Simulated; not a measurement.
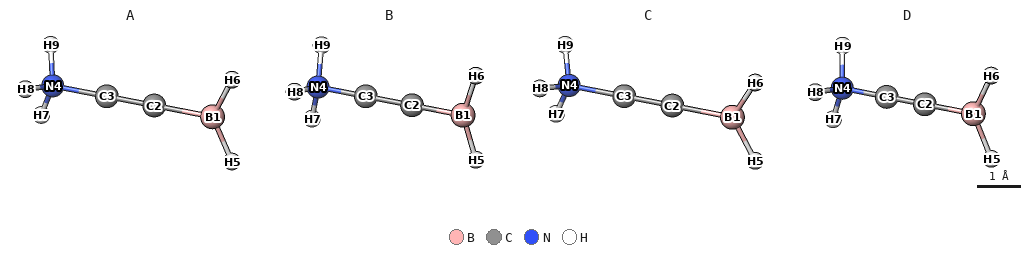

4 geometries from one relaxation of C2H5BN (charge +1), in shuffled order. Style: ball-and-stick. Shown at a tilt.



All numbers below come from an electronic-structure code, RKS PBE-D4/def2-SVP. Settings: force threshold 0.03 eV/Å; at most 250 steps.

Question: Order the frames from highest to lowest energy.

Answer: D, B, A, C. They are steps 0, 1, 3, 7, at +10.525 eV, +3.252 eV, +0.142 eV relative to the last. After 7 geometry steps the energy has fallen by 10.525 eV. Largest force component: 30 eV/Å at the start, 0.0042 eV/Å at the end. The largest moves after the best rigid fit, 0.59 Å, are those of H5 and H6. By element the largest moves are H 0.59 Å, B 0.46 Å, N 0.36 Å, C 0.17 Å. Among the contacts that change: B1–C3 2.212 → 2.760 Å, B1–C2 1.239 → 1.533 Å, C3–N4 1.132 → 1.405 Å, C2–C3 0.973 → 1.228 Å. Bond angles that change, for instance: H5–B1–H6 136.0° → 122.6°, C2–B1–H5 112.0° → 118.7°, C3–N4–H7 106.9° → 112.8°.

Timing: the run behind this (9 atoms in its input) took 9.5 s of wall time on 2 threads of Arm Neoverse V2. Launch command: `dft run in.yaml --threads 2 --pin off --events-out ev --progress --plain --max-ram 4352MiB`. The host was shared, and the program was a development build.
